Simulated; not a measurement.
Nudged elastic band of Al2NH7O (part 2 of 2)

Al2NH7O; RHF/6-31G*. It belongs to a series of runs on one base structure; here: band between the two ends.

Geometry of the input (Å):
```
Al -0.0311  0.1128  0.2698
H  -0.3383  -1.1726  1.1515
H  1.3201  0.2423  -0.5553
N  -1.5943  0.6567  -0.7987
H  -2.3542  -0.0013  -0.7762
H  -1.3886  0.8298  -1.7675
O  -0.4210  1.6834  1.1981
Al -1.9150  2.2880  0.2583
H  -3.2358  2.1726  1.1337
H  -1.5895  3.6018  -0.5732
H  0.0031  2.0547  1.9581
```

**Log, continued**
```
NEB iter  48: max|band force component| = 8.963e-2 eV/Å  barrier→ = 1.4996 eV  barrier← = 0.1954 eV  Δτ_max = 0.1002 Å  (124 SCF iters)
NEB iter  49: max|band force component| = 1.103e-1 eV/Å  barrier→ = 1.4981 eV  barrier← = 0.1939 eV  Δτ_max = 0.0500 Å  (121 SCF iters)
NEB iter  50: max|band force component| = 9.355e-2 eV/Å  barrier→ = 1.4994 eV  barrier← = 0.1952 eV  Δτ_max = 0.0504 Å  (111 SCF iters)
NEB iter  51: max|band force component| = 6.688e-2 eV/Å  barrier→ = 1.5064 eV  barrier← = 0.2022 eV  Δτ_max = 0.0504 Å  (119 SCF iters)
NEB iter  52: max|band force component| = 9.398e-2 eV/Å  barrier→ = 1.5153 eV  barrier← = 0.2111 eV  Δτ_max = 0.0253 Å  (124 SCF iters)
NEB iter  53: max|band force component| = 8.189e-2 eV/Å  barrier→ = 1.5210 eV  barrier← = 0.2168 eV  Δτ_max = 0.0251 Å  (106 SCF iters)
NEB iter  54: max|band force component| = 5.008e-2 eV/Å  barrier→ = 1.5261 eV  barrier← = 0.2219 eV  Δτ_max = 0.0253 Å  (112 SCF iters)
NEB iter  55: max|band force component| = 5.120e-2 eV/Å  barrier→ = 1.5354 eV  barrier← = 0.2312 eV  Δτ_max = 0.0252 Å  (106 SCF iters)
the calculation of the forces begins
reference -16797.07132780 eV, -617.2809858328 hartree; 24, 24 occupied and 58, 58 virtual orbitals, 882 factors
882 factors; integrals over basis functions are off by at most 7.7e-4 eV
mean field -16797.06196279 eV, -617.2806416750 hartree, gradient 9.6e-6 eV, S^2 0.000000; 1 other end points of the search recorded, 0 dependent functions left out
the calculation of the forces begins
reference -16797.06196279 eV, -617.2806416750 hartree; 24, 24 occupied and 58, 58 virtual orbitals, 882 factors
NEB iter  56: max|band force component| = 4.711e-2 eV/Å  barrier→ = 1.5448 eV  barrier← = 0.2406 eV  Δτ_max = 0.0000 Å  (233 SCF iters)
```

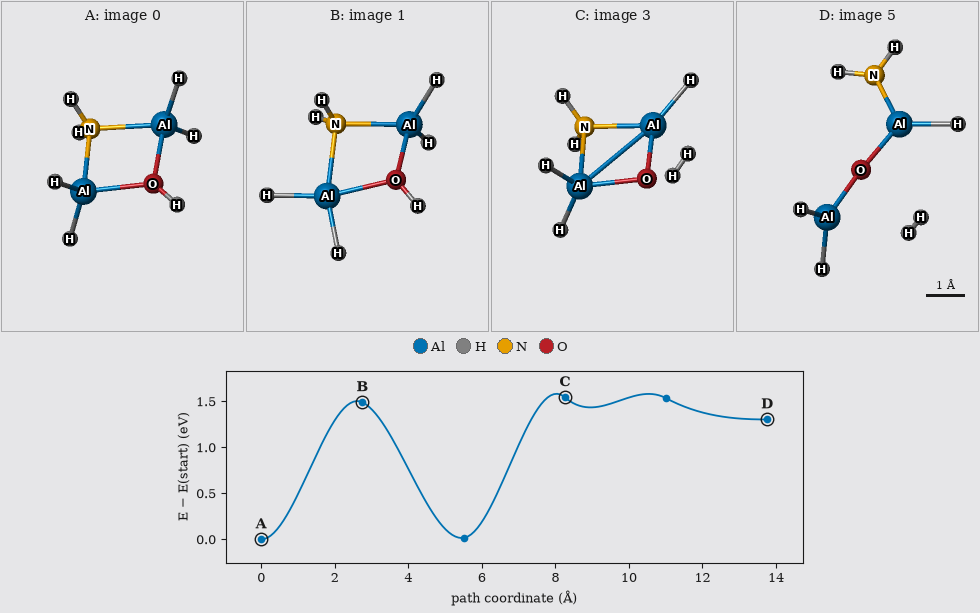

*Images of the last band (counted from 0; ball-and-stick, seen at a tilt) above the energy along the path; the line is a cubic interpolation that uses the forces.*

The highest image is number 3, 1.545 eV above the start and 0.241 eV above the end; the end lies 1.304 eV above the start. A further maximum stands at image 1, 1.491 eV from the start, so the path isn't one elementary step. The path is 13.76 Å long. The band converged in 56 iterations.

```
Total energy: -16797.06196279 eV, -617.2806416750 hartree
Atom 0 at     0.117188     0.946794    -0.319665 Å, force    -0.067771    -0.033794    -0.012248 eV/Å
Atom 1 at     0.425816    -0.484402     1.684907 Å, force    -0.037053    -0.012325     0.077326 eV/Å
Atom 2 at     1.251749     0.053375    -0.923703 Å, force     0.009962     0.047145     0.054775 eV/Å
Atom 3 at    -1.750678     0.603652    -0.441407 Å, force     0.057408    -0.177115    -0.088332 eV/Å
Atom 4 at    -2.250348     0.179563     0.323836 Å, force     0.150614    -0.323053    -0.248106 eV/Å
Atom 5 at    -2.147081     0.272939    -1.303504 Å, force    -0.103108    -0.030603     0.120602 eV/Å
Atom 6 at    -0.108405     2.484107     0.290403 Å, force    -0.094118     0.002340    -0.130006 eV/Å
Atom 7 at    -1.878888     2.588508     0.077368 Å, force    -0.002761     0.186290     0.052912 eV/Å
Atom 8 at    -2.400176     3.323128    -1.235095 Å, force    -0.019924     0.198185     0.032647 eV/Å
Atom 9 at    -2.775309     2.474010     1.397630 Å, force     0.033984     0.202350     0.033586 eV/Å
Atom 10 at    -0.028372     0.026427     1.947728 Å, force     0.072767    -0.059420     0.106844 eV/Å
Dipole moment:     0.116394    -1.056141    -0.164824 e Å
this run last wrote the band of iteration 56 to [file]
```

**The last band as extended XYZ (Å, eV, eV/Å)**
```
11
Properties=species:S:1:pos:R:3:forces:R:3 image=0 energy=-16798.60678
Al   -0.0311    0.1128    0.2698   -0.0001  -0.0008   0.0000
H    -0.3383   -1.1726    1.1515   -0.0002  -0.0004  -0.0005
H     1.3201    0.2423   -0.5553   -0.0002   0.0009   0.0001
N    -1.5943    0.6567   -0.7987    0.0017   0.0009   0.0014
H    -2.3542   -0.0013   -0.7762   -0.0007  -0.0006  -0.0006
H    -1.3886    0.8298   -1.7675   -0.0004  -0.0004   0.0001
O    -0.4210    1.6834    1.1981   -0.0006  -0.0002   0.0005
Al   -1.9150    2.2880    0.2583   -0.0008  -0.0003   0.0001
H    -3.2358    2.1726    1.1337   -0.0004   0.0002  -0.0003
H    -1.5895    3.6018   -0.5732    0.0008  -0.0001   0.0004
H     0.0031    2.0547    1.9581    0.0008   0.0008  -0.0013
11
Properties=species:S:1:pos:R:3:forces:R:3 image=1 energy=-16797.11592
Al    0.0427    0.0714    0.2477    0.0074  -0.0033  -0.0045
H    -0.2758   -0.8591    1.5029    0.0333   0.0141   0.0092
H     1.3141   -0.1848   -0.6690   -0.0164  -0.0040  -0.0310
N    -1.6058    0.4936   -0.6732   -0.0129  -0.0095   0.0187
H    -2.3844   -0.1408   -0.6764   -0.0057  -0.0165   0.0473
H    -1.4615    0.7312   -1.6435   -0.0459  -0.0273   0.0256
O    -0.1525    1.8660    0.6859   -0.0016   0.0204  -0.0115
Al   -1.9775    2.2482    0.3277    0.0074   0.0187  -0.0158
H    -3.4465    2.3844   -0.3106    0.0843   0.0653  -0.1418
H    -1.8975    3.4639    1.3774   -0.0678  -0.0709   0.1242
H     0.3002    2.3942    1.3296    0.0178   0.0130  -0.0204
11
Properties=species:S:1:pos:R:3:forces:R:3 image=2 energy=-16798.59001
Al    0.0358    0.1845    0.1706    0.0001  -0.0065   0.0232
H     0.1428   -0.7779    1.4319   -0.0132  -0.0115  -0.0048
H     1.0161    0.0515   -1.0694   -0.0019  -0.0041   0.0011
N    -1.8248    0.4404   -0.4279    0.0102   0.0010  -0.0357
H    -2.4823   -0.1375    0.0677   -0.0072   0.0025  -0.0115
H    -1.9859    0.2887   -1.4082    0.0156  -0.0008  -0.0027
O    -0.1349    1.9522    0.7549   -0.0415   0.0008   0.0290
Al   -1.8659    2.3253    0.1477    0.0096  -0.0207   0.0117
H    -1.8533    3.3051   -1.1017   -0.0192  -0.0136   0.0260
H    -2.8423    2.5376    1.3849    0.0115   0.0177  -0.0005
H     0.2503    2.2981    1.5481    0.0359   0.0353  -0.0357
11
Properties=species:S:1:pos:R:3:forces:R:3 image=3 energy=-16797.06196
Al    0.1172    0.9468   -0.3197   -0.0678  -0.0338  -0.0122
H     0.4258   -0.4844    1.6849   -0.0371  -0.0123   0.0773
H     1.2517    0.0534   -0.9237    0.0100   0.0471   0.0548
N    -1.7507    0.6037   -0.4414    0.0574  -0.1771  -0.0883
H    -2.2503    0.1796    0.3238    0.1506  -0.3231  -0.2481
H    -2.1471    0.2729   -1.3035   -0.1031  -0.0306   0.1206
O    -0.1084    2.4841    0.2904   -0.0941   0.0023  -0.1300
Al   -1.8789    2.5885    0.0774   -0.0028   0.1863   0.0529
H    -2.4002    3.3231   -1.2351   -0.0199   0.1982   0.0326
H    -2.7753    2.4740    1.3976    0.0340   0.2024   0.0336
H    -0.0284    0.0264    1.9477    0.0728  -0.0594   0.1068
11
Properties=species:S:1:pos:R:3:forces:R:3 image=4 energy=-16797.07133
Al   -0.1587    0.9023   -0.5445   -0.0410  -0.0224  -0.0338
H     0.2748   -0.7982    1.9420   -0.0128  -0.0279   0.0360
H     1.2900    0.3392   -0.7815    0.0036   0.0167   0.0291
N    -1.6021   -0.1154   -0.7473    0.0571  -0.0507  -0.0221
H    -1.6099   -1.1103   -0.7956    0.0484  -0.1366  -0.1156
H    -2.5389    0.2222   -0.8134   -0.0504  -0.0152   0.0439
O    -0.5039    2.4972   -0.1025   -0.0303   0.0026  -0.0449
Al   -1.9200    3.3549    0.2363   -0.0057   0.0759   0.0095
H    -2.5908    4.1928   -0.9247   -0.0128   0.0766   0.0278
H    -2.5988    3.2087    1.6582    0.0232   0.0733   0.0229
H     0.4137   -0.2252    2.3714    0.0206   0.0077   0.0473
11
Properties=species:S:1:pos:R:3:forces:R:3 image=5 energy=-16797.30258
Al   -0.4768    0.8329   -0.8955   -0.0021   0.0036  -0.0003
H     0.1959   -0.4968    2.7229    0.0013   0.0002  -0.0004
H     1.0708    0.8869   -1.1991   -0.0010  -0.0005   0.0008
N    -1.3993   -0.5964   -1.3843    0.0017   0.0025   0.0002
H    -1.0004   -1.3854   -1.8485    0.0009  -0.0016   0.0020
H    -2.3770   -0.7378   -1.2417   -0.0030   0.0008  -0.0019
O    -1.2494    2.1212   -0.1260    0.0023  -0.0033   0.0011
Al   -1.8951    3.4703    0.6448    0.0009  -0.0009  -0.0011
H    -2.4981    4.6475   -0.2237   -0.0001  -0.0004  -0.0002
H    -1.8919    3.5330    2.2263   -0.0005  -0.0008  -0.0002
H    -0.0232    0.1927    2.8233   -0.0004   0.0004   0.0000
```

**Results in brief**

| quantity | value |
| --- | --- |
| outcome | converged |
| highest image above the start | 1.545 eV |
| highest image above the end | 0.241 eV |
| wall time | 8.1 min |
| peak memory | 0.16 GiB |

**Notes**

Whether the highest image is a saddle point, and of what order, was not checked.

Hardware used: one thread of AMD EPYC 7R43 (Zen 3). The host was shared with other jobs. The program was a development build.
